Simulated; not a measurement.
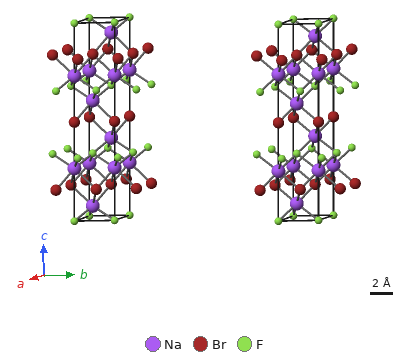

Two geometries of crystalline Na2BrF (a generated structure, set up in R-3m) (coarse preliminary run), drawn at one scale. One is the start of a relaxation, the other its converged end. The picture is a ball-and-stick view of the conventional cell (3 times the calculation's cell), seen slightly off an axis. Lengths and directions refer to the drawn axes.

Method: DFT PBE, scalar-relativistic, plane waves, PAW. Set-up: plane-wave cutoff 420 eV; k-point mesh 6 × 6 × 6; occupations gaussian; smearing width 0.1 eV; no spin polarisation; cell and atoms relaxed; force threshold 0.05 eV/Å; at most 80 steps.

> Which of the two is the end point?

The left one is the relaxed one. The largest moves relative to the cell, 0.23 Å, are those of Na atoms. Br and F stay in place. Cell: a = b 3.807 → 3.822 Å (+0.4 %), c 18.676 → 18.799 Å (+0.7 %). Volume +1.4 %. Near-neighbour distances that change, for instance: Br–Na 2.739 → 2.894 Å, F–Na 2.649 → 2.541 Å. Bond angles that change, for instance: Br–Na–F 177.3° → 169.4°, Na–F–Na 91.9° → 97.5°, F–Na–F 91.9° → 97.5°. The space group stays R-3m (No. 166). The energy falls by 0.239 eV per cell of the calculation in 2 accepted moves (3 points after the start). Largest force component: 1.1 eV/Å at the start, 0.0024 eV/Å at the end. Pressure: 2.20 GPa at the start and −0.01 GPa at the end. The SCF was repeated once at an unchanged geometry on a basis and grid sized afresh for the cell, which shifted the energy by 1.2 meV per cell of the calculation at most. The run took roughly 8 core-seconds on a shared host.
